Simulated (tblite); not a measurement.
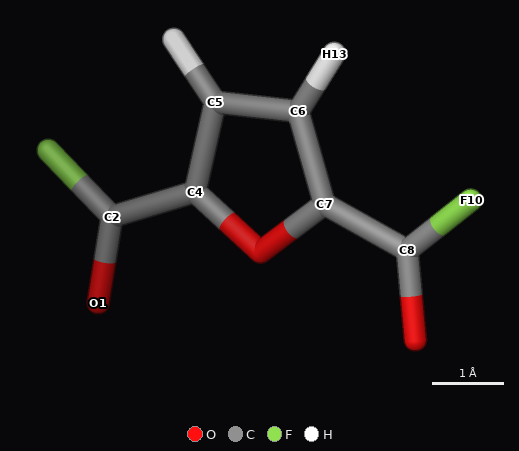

**Figure 1.** The starting structure (stick view, seen at a tilt; atoms are numbered from 1 in the order of the input). Bond lengths as drawn: C–C 1.36 to 1.48 Å, C–F 1.35 Å, C–H 1.08 to 1.09 Å and C–O 1.28 to 1.33 Å.

## C$_{6}$H$_{2}$F$_{2}$O$_{3}$: geometry relaxation

C$_{6}$H$_{2}$F$_{2}$O$_{3}$, SMILES O=C(F)c1ccc(C(=O)F)o1, computed with GFN2-xTB geometry optimisation, gas phase (tblite 0.8.0).

### Input
```
{"job": {"kind": "relax", "xc": "GFN2-xTB", "basis": "xTB"}, "charge": 0, "multiplicity": 1}
O     -2.514100    -2.149400    -0.005800
C     -2.382800    -0.875100    -0.018900
F     -3.495400    -0.104400    -0.013900
C     -1.035500    -0.272900    -0.013900
C     -0.789300     1.080400    -0.002000
C      0.583700     1.185200    -0.006300
C      1.113600    -0.070000    -0.000200
C      2.533200    -0.492800     0.015900
O      2.759800    -1.755100     0.018600
F      3.527300     0.414600     0.017000
O      0.110600    -0.947000     0.000700
H     -1.541000     1.859000    -0.014100
H      1.125600     2.128000     0.005300
```

The first line tells a small driver script what to run in tblite; the rest is the geometry in Å.

Run on 1 CPU thread, shared host.

Run as:
```bash
OMP_NUM_THREADS=1 python <driver script> task.json out
```

### What the program printed
```
step      E/eV     max force
  0    -965.20146    6.388
  1    -965.57620    7.902
  2    -966.04461    2.312
  3    -966.13615    0.915
  4    -966.21479    1.329
  5    -966.25306    1.189
  6    -966.27247    0.655
  7    -966.28125    0.439
  8    -966.28645    0.300
  9    -966.29137    0.132
 10    -966.29293    0.170
 11    -966.29515    0.145
 12    -966.29600    0.091
 13    -966.29647    0.064
 14    -966.29694    0.091
 15    -966.29783    0.146
 16    -966.29904    0.162
 17    -966.30026    0.107
 18    -966.30109    0.077
 19    -966.30149    0.049
 20    -966.30165    0.031
 21    -966.30173    0.022
 22    -966.30179    0.032
 23    -966.30188    0.040
 24    -966.30202    0.042
 25    -966.30216    0.030
 26    -966.30226    0.034
 27    -966.30231    0.031
 28    -966.30235    0.026
 29    -966.30241    0.022
 30    -966.30249    0.026
 31    -966.30257    0.021
 32    -966.30262    0.015
 33    -966.30264    0.008
```

### Trajectory as extended XYZ (Å, eV, eV/Å), 17 of the 34 frames kept, from step=0 to step=33
```
13
Properties=species:S:1:pos:R:3:forces:R:3 step=0 energy=-965.20146
O    -2.5141   -2.1494   -0.0058    0.1240   5.6480  -0.0930
C    -2.3828   -0.8751   -0.0189    0.1340  -6.3850   0.1620
F    -3.4954   -0.1044   -0.0139    1.3240  -0.2000  -0.0320
C    -1.0355   -0.2729   -0.0139   -1.5690   0.4770   0.0600
C    -0.7893    1.0804   -0.0020   -0.8470   0.5470  -0.1340
C     0.5837    1.1852   -0.0063    0.9510   2.4570   0.0930
C     1.1136   -0.0700   -0.0002    1.1170   0.2870   0.0540
C     2.5332   -0.4928    0.0159   -0.1610  -6.1410  -0.0500
O     2.7598   -1.7551    0.0186   -0.1800   5.7670   0.0110
F     3.5273    0.4146    0.0170   -1.0810  -0.5640   0.0060
O     0.1106   -0.9470    0.0007   -0.0910  -1.2670  -0.0730
H    -1.5410    1.8590   -0.0141    0.3360  -0.1930   0.0240
H     1.1256    2.1280    0.0053   -0.0580  -0.4350  -0.0290
13
Properties=species:S:1:pos:R:3:forces:R:3 step=2 energy=-966.04461
O    -2.5230   -2.1173   -0.0071   -0.1000   1.5960  -0.0400
C    -2.3667   -0.9234   -0.0162   -0.0340  -2.3100   0.0850
F    -3.4694   -0.1076   -0.0145    0.9970  -0.0740  -0.0210
C    -1.0611   -0.2627   -0.0127    0.2600   0.0810   0.0450
C    -0.7993    1.0865   -0.0047    0.2120   0.1120  -0.0800
C     0.5960    1.2156   -0.0044   -0.1810  -0.0420   0.0560
C     1.1276   -0.0579    0.0008   -0.5920   0.2680   0.0240
C     2.5122   -0.5420    0.0146   -0.0470  -1.9020  -0.0270
O     2.7743   -1.7150    0.0191    0.2710   1.5320   0.0090
F     3.5051    0.4031    0.0171   -0.9550  -0.3840   0.0010
O     0.1078   -0.9638   -0.0008   -0.1870   0.4790  -0.0510
H    -1.5369    1.8578   -0.0137   -0.0380   0.1750   0.0110
H     1.1290    2.1271    0.0048    0.3930   0.4680  -0.0120
13
Properties=species:S:1:pos:R:3:forces:R:3 step=4 energy=-966.21479
O    -2.5385   -2.1146   -0.0084   -0.2210  -1.0990  -0.0040
C    -2.3496   -0.9610   -0.0127    0.3710   0.6120   0.0130
F    -3.4225   -0.1091   -0.0155    0.4830   0.1560  -0.0050
C    -1.0589   -0.2587   -0.0106   -0.0160   0.1000   0.0090
C    -0.7997    1.0940   -0.0085    0.1680   0.0940  -0.0100
C     0.5968    1.2310   -0.0017   -0.1510  -0.1630   0.0120
C     1.1118   -0.0520    0.0020   -0.1020   0.1740   0.0010
C     2.4886   -0.5756    0.0131   -0.5300   0.8140  -0.0050
O     2.8008   -1.7003    0.0197    0.4360  -1.2550   0.0060
F     3.4594    0.3872    0.0172   -0.5370   0.1550  -0.0050
O     0.0997   -0.9471   -0.0032   -0.0250   0.0020  -0.0060
H    -1.5364    1.8645   -0.0132   -0.0840   0.1930   0.0010
H     1.1441    2.1423    0.0041    0.2080   0.2180  -0.0050
13
Properties=species:S:1:pos:R:3:forces:R:3 step=6 energy=-966.27247
O    -2.5545   -2.1418   -0.0097    0.2910   0.4370   0.0110
C    -2.3259   -0.9791   -0.0099   -0.1800  -0.4810  -0.0330
F    -3.3687   -0.1017   -0.0164    0.0530   0.1720   0.0070
C    -1.0574   -0.2531   -0.0089    0.0270  -0.0480  -0.0150
C    -0.7976    1.1052   -0.0112   -0.1400   0.0540   0.0400
C     0.5951    1.2419    0.0005    0.1500   0.1310  -0.0230
C     1.0982   -0.0462    0.0027    0.1810  -0.2610  -0.0120
C     2.4614   -0.5970    0.0122   -0.0660   0.4960   0.0170
O     2.8261   -1.7123    0.0201   -0.1180  -0.6440  -0.0070
F     3.4028    0.3867    0.0169   -0.1760   0.3820  -0.0070
O     0.0935   -0.9373   -0.0048    0.0410  -0.1210   0.0250
H    -1.5387    1.8773   -0.0128    0.0160   0.0790  -0.0060
H     1.1612    2.1580    0.0035   -0.0770  -0.1950   0.0010
13
Properties=species:S:1:pos:R:3:forces:R:3 step=8 energy=-966.28645
O    -2.5480   -2.1408   -0.0093    0.1030   0.0050   0.0040
C    -2.3273   -0.9828   -0.0109    0.0490   0.0610  -0.0160
F    -3.3652   -0.0957   -0.0162    0.0460   0.0710   0.0030
C    -1.0564   -0.2542   -0.0094    0.0230  -0.0200  -0.0050
C    -0.7989    1.1063   -0.0099    0.0150  -0.0340   0.0200
C     0.5970    1.2411   -0.0002    0.0010  -0.1340  -0.0110
C     1.1013   -0.0513    0.0024   -0.0200  -0.0340  -0.0030
C     2.4632   -0.5937    0.0129    0.0770  -0.2220   0.0070
O     2.8192   -1.7218    0.0198   -0.1920   0.2300  -0.0060
F     3.3945    0.3991    0.0166   -0.1490   0.1660  -0.0030
O     0.0945   -0.9408   -0.0040    0.0010  -0.0400   0.0120
H    -1.5389    1.8810   -0.0130    0.0420   0.0350  -0.0020
H     1.1605    2.1539    0.0035    0.0030  -0.0820  -0.0010
13
Properties=species:S:1:pos:R:3:forces:R:3 step=10 energy=-966.29293
O    -2.5394   -2.1417   -0.0090    0.0250   0.0620  -0.0040
C    -2.3229   -0.9827   -0.0120    0.0480   0.0600   0.0050
F    -3.3556   -0.0878   -0.0160    0.0080  -0.0240  -0.0030
C    -1.0544   -0.2553   -0.0097    0.0200  -0.0100   0.0050
C    -0.7983    1.1056   -0.0084    0.0070  -0.0210  -0.0060
C     0.5979    1.2348   -0.0010    0.0030  -0.0190   0.0040
C     1.1008   -0.0566    0.0021   -0.0710  -0.0290   0.0060
C     2.4617   -0.5967    0.0134   -0.1300   0.1100  -0.0080
O     2.8098   -1.7234    0.0194    0.0650   0.0500   0.0010
F     3.3758    0.4155    0.0163   -0.0540  -0.0200   0.0010
O     0.0944   -0.9447   -0.0030   -0.0300  -0.0300  -0.0010
H    -1.5360    1.8860   -0.0132    0.0950  -0.0480   0.0020
H     1.1618    2.1474    0.0034    0.0140  -0.0810  -0.0030
13
Properties=species:S:1:pos:R:3:forces:R:3 step=12 energy=-966.29600
O    -2.5327   -2.1380   -0.0091   -0.0110  -0.0050  -0.0050
C    -2.3174   -0.9790   -0.0123   -0.0420   0.0140   0.0090
F    -3.3490   -0.0846   -0.0161   -0.0390  -0.0050  -0.0040
C    -1.0522   -0.2561   -0.0095   -0.0220  -0.0140   0.0050
C    -0.7962    1.1031   -0.0079   -0.0010   0.0230  -0.0110
C     0.5978    1.2298   -0.0011    0.0140  -0.0030   0.0070
C     1.0953   -0.0618    0.0024   -0.0290  -0.0160   0.0030
C     2.4531   -0.5938    0.0132   -0.0050   0.0590  -0.0040
O     2.8086   -1.7179    0.0192    0.0910  -0.0020   0.0010
F     3.3602    0.4240    0.0162   -0.0010   0.0040   0.0010
O     0.0919   -0.9495   -0.0026   -0.0320  -0.0290  -0.0030
H    -1.5280    1.8862   -0.0131    0.0260  -0.0120   0.0030
H     1.1643    2.1381    0.0030    0.0520  -0.0140  -0.0030
13
Properties=species:S:1:pos:R:3:forces:R:3 step=14 energy=-966.29694
O    -2.5320   -2.1362   -0.0095   -0.0250  -0.0160  -0.0020
C    -2.3191   -0.9766   -0.0118   -0.0400  -0.0260   0.0000
F    -3.3520   -0.0849   -0.0164   -0.0370   0.0120  -0.0010
C    -1.0532   -0.2563   -0.0091   -0.0340  -0.0010   0.0010
C    -0.7950    1.1022   -0.0085   -0.0050   0.0170   0.0010
C     0.5982    1.2282   -0.0007    0.0210  -0.0250   0.0000
C     1.0924   -0.0644    0.0027    0.0230  -0.0170  -0.0010
C     2.4514   -0.5906    0.0129    0.0630  -0.0650   0.0040
O     2.8138   -1.7135    0.0192    0.0370   0.0250  -0.0020
F     3.3584    0.4255    0.0162   -0.0130   0.0660  -0.0010
O     0.0892   -0.9523   -0.0026   -0.0150   0.0080   0.0020
H    -1.5245    1.8851   -0.0129   -0.0200   0.0290   0.0000
H     1.1680    2.1344    0.0028    0.0460  -0.0090  -0.0010
13
Properties=species:S:1:pos:R:3:forces:R:3 step=16 energy=-966.29904
O    -2.5333   -2.1352   -0.0105   -0.0640   0.0180   0.0060
C    -2.3269   -0.9741   -0.0107    0.0140  -0.0380  -0.0200
F    -3.3606   -0.0838   -0.0172   -0.0170  -0.0140   0.0040
C    -1.0587   -0.2559   -0.0080   -0.0050   0.0160  -0.0070
C    -0.7925    1.1014   -0.0097   -0.0100   0.0260   0.0250
C     0.6014    1.2226    0.0002    0.0120  -0.0520  -0.0170
C     1.0878   -0.0733    0.0034    0.0670   0.0000  -0.0050
C     2.4522   -0.5870    0.0126    0.0800  -0.1400   0.0100
O     2.8317   -1.7048    0.0190   -0.0130   0.0420  -0.0050
F     3.3494    0.4380    0.0161   -0.0380   0.0880  -0.0030
O     0.0812   -0.9582   -0.0024    0.0220   0.0570   0.0120
H    -1.5184    1.8870   -0.0125   -0.0350   0.0440  -0.0040
H     1.1823    2.1238    0.0020   -0.0120  -0.0480   0.0020
13
Properties=species:S:1:pos:R:3:forces:R:3 step=19 energy=-966.30149
O    -2.5412   -2.1340   -0.0112   -0.0430   0.0240   0.0040
C    -2.3337   -0.9732   -0.0113    0.0170   0.0190  -0.0110
F    -3.3686   -0.0831   -0.0178    0.0070  -0.0190   0.0030
C    -1.0645   -0.2535   -0.0072    0.0250  -0.0030  -0.0040
C    -0.7899    1.1030   -0.0087   -0.0010  -0.0010   0.0140
C     0.6061    1.2123   -0.0002   -0.0140  -0.0040  -0.0090
C     1.0863   -0.0856    0.0038    0.0030   0.0010  -0.0010
C     2.4559   -0.5882    0.0130   -0.0100   0.0340   0.0000
O     2.8564   -1.6967    0.0182    0.0280  -0.0150  -0.0010
F     3.3289    0.4621    0.0158   -0.0060  -0.0130   0.0000
O     0.0729   -0.9620   -0.0009    0.0200  -0.0070   0.0070
H    -1.5123    1.8941   -0.0124    0.0140   0.0020  -0.0030
H     1.1994    2.1052    0.0012   -0.0380  -0.0180   0.0010
13
Properties=species:S:1:pos:R:3:forces:R:3 step=21 energy=-966.30173
O    -2.5442   -2.1326   -0.0110   -0.0120   0.0010  -0.0010
C    -2.3332   -0.9725   -0.0120   -0.0090   0.0020   0.0010
F    -3.3690   -0.0840   -0.0177    0.0090   0.0200  -0.0010
C    -1.0636   -0.2535   -0.0074    0.0010  -0.0150   0.0010
C    -0.7900    1.1030   -0.0078   -0.0020  -0.0140  -0.0010
C     0.6057    1.2113   -0.0008   -0.0030   0.0000   0.0010
C     1.0869   -0.0859    0.0038   -0.0040  -0.0060   0.0010
C     2.4564   -0.5879    0.0131    0.0020   0.0100  -0.0020
O     2.8585   -1.6962    0.0181    0.0130   0.0040   0.0000
F     3.3281    0.4628    0.0158    0.0070   0.0000   0.0000
O     0.0737   -0.9621   -0.0004    0.0010  -0.0170   0.0000
H    -1.5117    1.8947   -0.0126    0.0110  -0.0010   0.0000
H     1.1980    2.1035    0.0013   -0.0130   0.0160  -0.0010
13
Properties=species:S:1:pos:R:3:forces:R:3 step=23 energy=-966.30188
O    -2.5475   -2.1313   -0.0110   -0.0030  -0.0090  -0.0030
C    -2.3341   -0.9716   -0.0124   -0.0140  -0.0170   0.0070
F    -3.3691   -0.0829   -0.0177    0.0110   0.0380  -0.0020
C    -1.0633   -0.2550   -0.0074   -0.0130  -0.0090   0.0030
C    -0.7901    1.1017   -0.0074    0.0020  -0.0150  -0.0080
C     0.6053    1.2102   -0.0010    0.0060  -0.0070   0.0060
C     1.0868   -0.0870    0.0038    0.0070  -0.0040   0.0000
C     2.4571   -0.5869    0.0129    0.0170  -0.0280   0.0000
O     2.8618   -1.6947    0.0181   -0.0090   0.0210  -0.0010
F     3.3282    0.4637    0.0158    0.0040   0.0190   0.0000
O     0.0741   -0.9639    0.0000   -0.0030   0.0030  -0.0030
H    -1.5099    1.8949   -0.0127    0.0000  -0.0060   0.0010
H     1.1963    2.1032    0.0012   -0.0060   0.0160  -0.0010
13
Properties=species:S:1:pos:R:3:forces:R:3 step=25 energy=-966.30216
O    -2.5550   -2.1299   -0.0112   -0.0050  -0.0060  -0.0040
C    -2.3364   -0.9711   -0.0126   -0.0050  -0.0160   0.0100
F    -3.3672   -0.0771   -0.0179    0.0110   0.0270  -0.0030
C    -1.0632   -0.2587   -0.0071   -0.0110   0.0070   0.0040
C    -0.7901    1.0982   -0.0070    0.0080  -0.0030  -0.0110
C     0.6050    1.2076   -0.0010    0.0090  -0.0090   0.0070
C     1.0871   -0.0897    0.0040    0.0140   0.0030   0.0010
C     2.4592   -0.5858    0.0127    0.0140  -0.0260   0.0030
O     2.8686   -1.6918    0.0179   -0.0170   0.0150  -0.0020
F     3.3268    0.4678    0.0157   -0.0010   0.0200  -0.0010
O     0.0745   -0.9674    0.0005   -0.0020   0.0220  -0.0050
H    -1.5061    1.8950   -0.0129   -0.0150  -0.0260   0.0020
H     1.1924    2.1034    0.0010    0.0000  -0.0080  -0.0010
13
Properties=species:S:1:pos:R:3:forces:R:3 step=27 energy=-966.30231
O    -2.5592   -2.1297   -0.0115   -0.0100   0.0080  -0.0010
C    -2.3374   -0.9717   -0.0122    0.0050   0.0080   0.0030
F    -3.3646   -0.0726   -0.0182    0.0050   0.0010  -0.0010
C    -1.0634   -0.2604   -0.0067    0.0060   0.0030   0.0010
C    -0.7899    1.0963   -0.0074    0.0040   0.0020  -0.0040
C     0.6052    1.2061   -0.0006    0.0010   0.0010   0.0010
C     1.0879   -0.0908    0.0041    0.0010   0.0030   0.0010
C     2.4604   -0.5858    0.0128   -0.0030   0.0120   0.0020
O     2.8712   -1.6908    0.0177    0.0000  -0.0040  -0.0010
F     3.3255    0.4707    0.0156   -0.0010   0.0000  -0.0010
O     0.0750   -0.9683    0.0006    0.0040   0.0020  -0.0020
H    -1.5051    1.8938   -0.0129   -0.0190  -0.0250   0.0010
H     1.1901    2.1035    0.0009    0.0080  -0.0120   0.0000
13
Properties=species:S:1:pos:R:3:forces:R:3 step=29 energy=-966.30241
O    -2.5619   -2.1290   -0.0117   -0.0060   0.0130   0.0030
C    -2.3376   -0.9715   -0.0116    0.0050   0.0150  -0.0070
F    -3.3629   -0.0699   -0.0184    0.0000  -0.0040   0.0020
C    -1.0630   -0.2610   -0.0064    0.0130  -0.0100  -0.0030
C    -0.7894    1.0955   -0.0080   -0.0080  -0.0010   0.0070
C     0.6054    1.2056   -0.0003   -0.0060   0.0090  -0.0050
C     1.0885   -0.0909    0.0043   -0.0080  -0.0010   0.0010
C     2.4610   -0.5854    0.0130   -0.0070   0.0170  -0.0020
O     2.8718   -1.6903    0.0176    0.0090  -0.0040   0.0000
F     3.3253    0.4721    0.0155    0.0010  -0.0080   0.0000
O     0.0755   -0.9683    0.0003    0.0080  -0.0200   0.0040
H    -1.5066    1.8907   -0.0128   -0.0190  -0.0060  -0.0010
H     1.1896    2.1029    0.0008    0.0170   0.0020   0.0010
13
Properties=species:S:1:pos:R:3:forces:R:3 step=31 energy=-966.30257
O    -2.5683   -2.1263   -0.0120    0.0060   0.0060   0.0050
C    -2.3383   -0.9699   -0.0112   -0.0010   0.0030  -0.0140
F    -3.3604   -0.0648   -0.0187   -0.0020   0.0060   0.0040
C    -1.0617   -0.2632   -0.0061    0.0050  -0.0150  -0.0060
C    -0.7892    1.0933   -0.0085   -0.0140  -0.0060   0.0140
C     0.6053    1.2044   -0.0001   -0.0070   0.0070  -0.0080
C     1.0891   -0.0918    0.0047   -0.0050   0.0000  -0.0010
C     2.4623   -0.5837    0.0132    0.0000  -0.0060  -0.0040
O     2.8749   -1.6881    0.0173    0.0040   0.0060   0.0010
F     3.3251    0.4747    0.0153    0.0010  -0.0040   0.0010
O     0.0769   -0.9702    0.0004    0.0070  -0.0170   0.0090
H    -1.5101    1.8848   -0.0127   -0.0120   0.0120  -0.0030
H     1.1900    2.1013    0.0007    0.0170   0.0100   0.0020
13
Properties=species:S:1:pos:R:3:forces:R:3 step=33 energy=-966.30264
O    -2.5715   -2.1248   -0.0119    0.0040  -0.0040   0.0020
C    -2.3388   -0.9690   -0.0117   -0.0020  -0.0040  -0.0050
F    -3.3592   -0.0618   -0.0186    0.0020   0.0070   0.0010
C    -1.0609   -0.2651   -0.0062   -0.0030  -0.0020  -0.0030
C    -0.7897    1.0919   -0.0080   -0.0040  -0.0020   0.0060
C     0.6050    1.2040   -0.0004   -0.0030   0.0000  -0.0020
C     1.0891   -0.0924    0.0048    0.0010   0.0030  -0.0010
C     2.4630   -0.5829    0.0130    0.0020  -0.0070  -0.0020
O     2.8773   -1.6868    0.0172   -0.0010   0.0040   0.0010
F     3.3247    0.4762    0.0153    0.0010   0.0010   0.0010
O     0.0778   -0.9720    0.0009    0.0000   0.0040   0.0040
H    -1.5119    1.8826   -0.0128   -0.0010   0.0030  -0.0010
H     1.1908    2.1006    0.0007    0.0030  -0.0030   0.0000
```

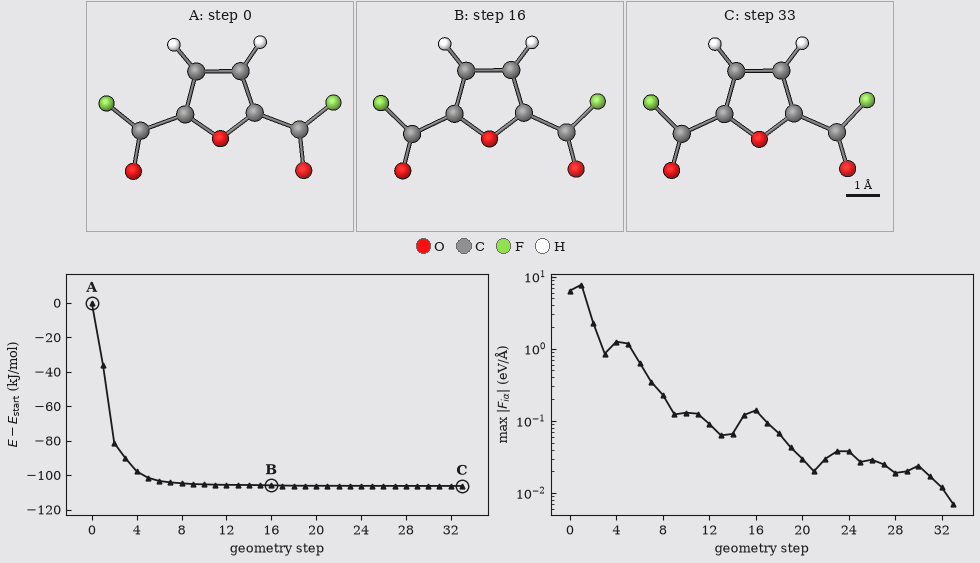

**Figure 2.** Frames of the relaxation (ball-and-stick view, seen on its broad side) above the curves, on which the letters mark them (steps are counted from 0).

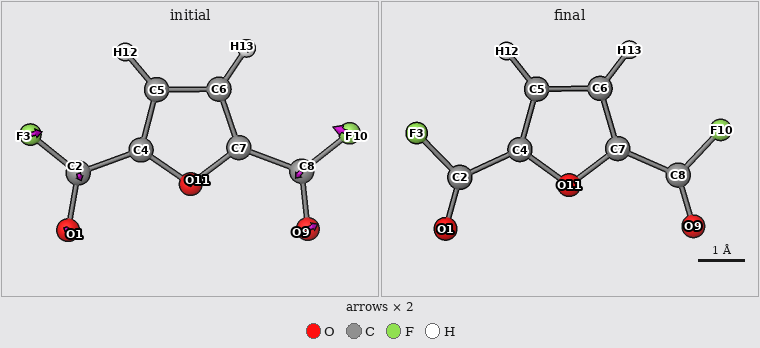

**Figure 3.** Before (left) and after (right) the relaxation, at one scale (ball-and-stick view, seen on its broad side). The pink arrows give the displacements, magnified 2 times. The largest move after the best rigid fit is that of F10, 0.21 Å. By element the largest moves are F 0.21 Å, O 0.14 Å, C 0.11 Å, H 0.07 Å. Among the contacts that change: C8–O9 1.282 → 1.179 Å, C5–C6 1.377 → 1.399 Å, C6–C7 1.362 → 1.384 Å, C2–C4 1.476 → 1.459 Å. Among the angles that change: C7–C8–O9 116.8° → 130.2°, F3–C2–C4 121.2° → 109.5°, C7–C8–F10 121.0° → 109.5°. The energy falls by 106.2 kJ/mol in 33 geometry steps. Largest force component: 6.4 eV/Å at the start, 0.007 eV/Å at the end. (Atoms are counted from 1 in the order of the input.)

### Key numbers

```tsv
quantity	value
outcome	converged
total energy	−966.3026 eV
peak memory	0.18 GiB
```

Time and hardware: the GFN2-xTB geometry optimisation behind this (13 atoms in its input) took 0.16 s of wall time on one thread of Arm Neoverse V2. The machine was shared with other jobs, which can slow a run.
